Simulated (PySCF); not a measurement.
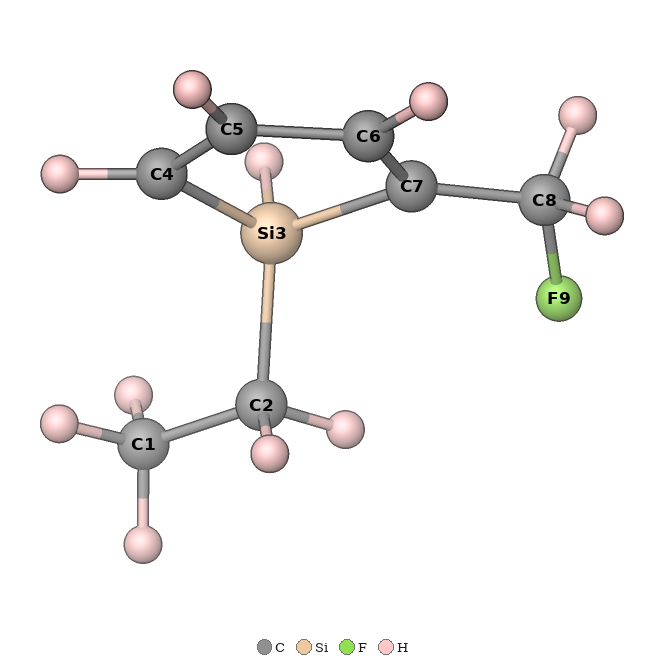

Atoms fade into the background with distance from the viewer. Computed geometry: PBE0-D3(BJ)/def2-SVP optimisation. No frequency run is at hand to confirm it as a minimum.

Q: What is the conformation of the ring Si3–C4–C5–C6–C7?

A: It is planar. The Cremer–Pople amplitude Q is 0.01 Å.

Q: Give the torsion angles round the ring, beginning with the bond from its second to its third atom.

A: 0°, 0°, −1°, 1°, −1°.

Time and hardware: the PBE0-D3(BJ)/def2-SVP geometry optimisation behind this (20 atoms in its input) took 7.1 min on one thread of Arm Neoverse N1, with a peak memory of 0.78 GiB. The host was shared with other jobs, which can slow a run.
